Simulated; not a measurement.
# BGeH5O (SMILES [BH2][GeH2][OH]): what the fields show

```xyz
8

B    -1.1341    0.6749   -0.8081
Ge    0.5375    0.0672    0.2102
O     0.2788   -1.6219    0.7470
H    -2.0654   -0.0531   -0.9655
H    -1.1801    1.7815   -1.2559
H     0.8181    0.9463    1.4540
H     1.8096    0.1190   -0.6718
H     1.0278   -1.9710    1.2342
```

Geometry: PBE0-D4/def2-TZVP.

Computed with RKS PBE0-D4/def2-TZVPP.

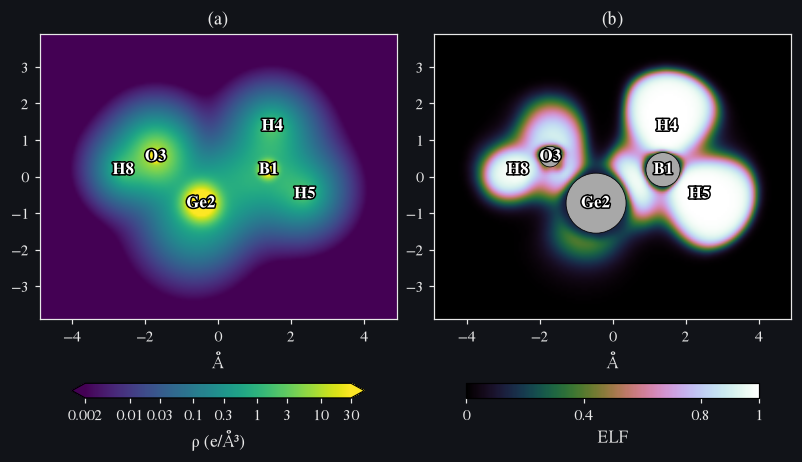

Figure 1. (a) electron density; (b) ELF on the plane of atoms B1, Ge2 and O3. Grey discs cover the atomic cores in the ELF map.

### Interpret the plot.

The plane passes through B, Ge, O and H nuclei. Ge–O (1.79 Å): ρ is about 0.97 e/Å³ halfway; the ELF peaks at about 0.85 in the valence shell of O, 0.6 Å from its nucleus, and is about 0.35 at the midpoint. Ge–B (2.05 Å): ρ is about 0.8 e/Å³ halfway; the ELF peaks at about 0.95 between the atoms; localised, covalent bonding. O–H (0.96 Å): ρ is about 3.8 e/Å³ halfway; the ELF climbs to about 1 towards the hydrogen, as it does in any bond to H; a covalent bond by its length. B–H (1.19 Å): ρ is about 1.3 e/Å³ halfway; the ELF climbs to about 1 towards the hydrogen: an ordinary covalent bond to hydrogen. The ELF also peaks beside O3, away from the bonds: lone-pair regions.

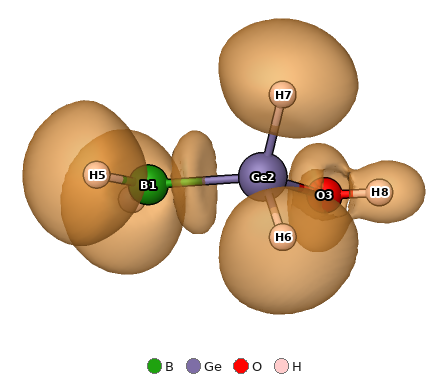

Figure 2. Isosurface of the ELF at 0.8 (orange), seen from one side. Core shells and regions of very low density are left out.

### Identify the bonds, lone pairs and shells in this picture.

The ELF exceeds this value in one region between bonded B–Ge atoms (shared pairs), four regions around hydrogen nuclei and one joined region spread over several atoms (H, O), in which their bonds and any lone pairs are merged.

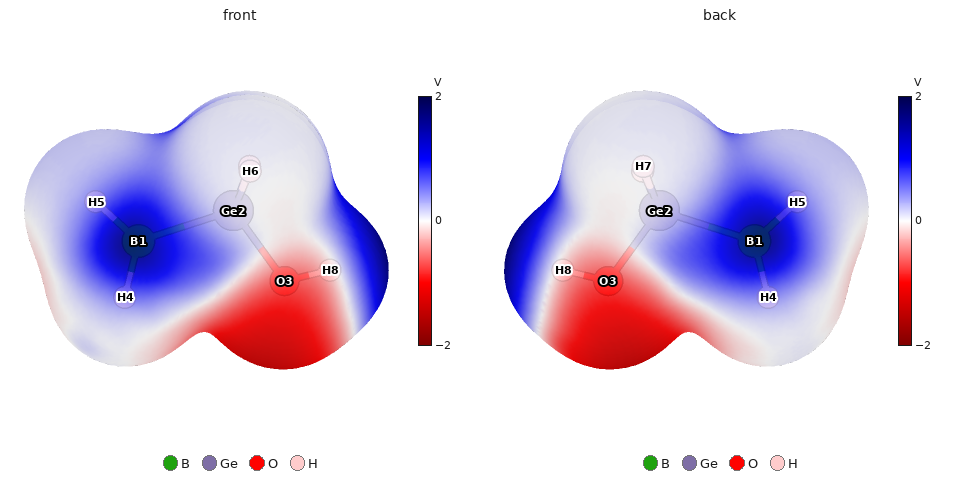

Figure 3. The electrostatic potential painted on the density surface at 0.001 e/bohr³, seen from the front and from behind; the colour scale runs from red (negative) to blue (positive).

### Which sites attract a positive test charge, and which a negative one?

A positive charge is drawn to the negative regions and a negative charge to the positive ones. The most negative region (about −1.4 V) lies over O3, the most positive (about +1.7 V) over B1 and H8. O3 is a likely acceptor of a hydrogen bond.

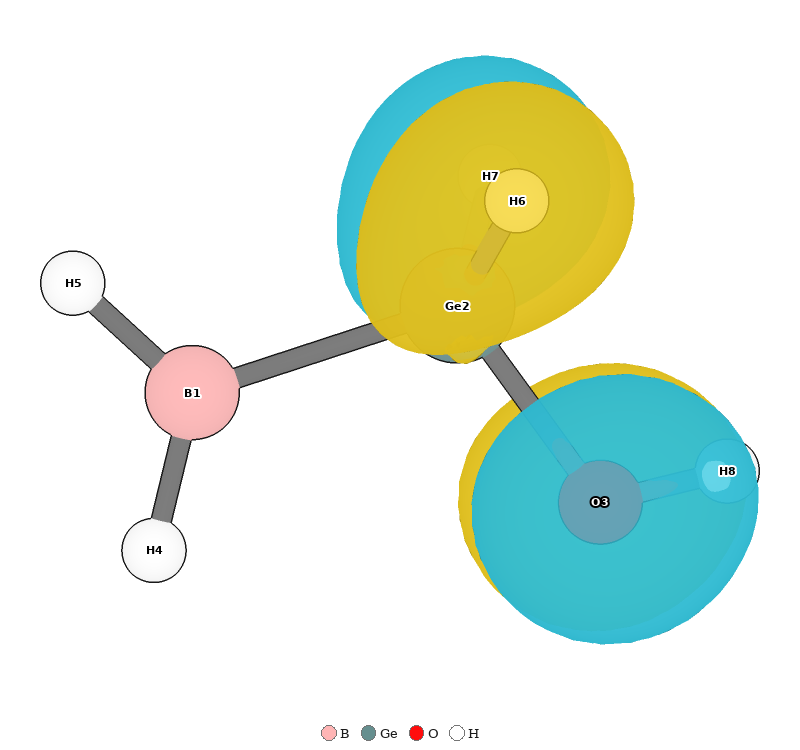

Figure 4. The HOMO at ±0.1 Å⁻³ᐟ² (yellow and cyan are the two phases), seen across its widest extent.

### Describe this orbital and give its energy.

It lies mainly on O3 (about 60 %), Ge2 (about 15 %), H7 (about 10 %) and H6 (about 10 %). Its energy is −8.24 eV.

Run time: the PBE0-D4/def2-TZVPP single point behind this (8 atoms in its input) took 2.9 s (wall time) on 2 threads of Arm Neoverse V1. The command was `dft run in.yaml --threads 2 --pin off --events-out ev --progress --plain --max-ram 4352MiB`. The host was shared, so the time is rough. The program was a development build.
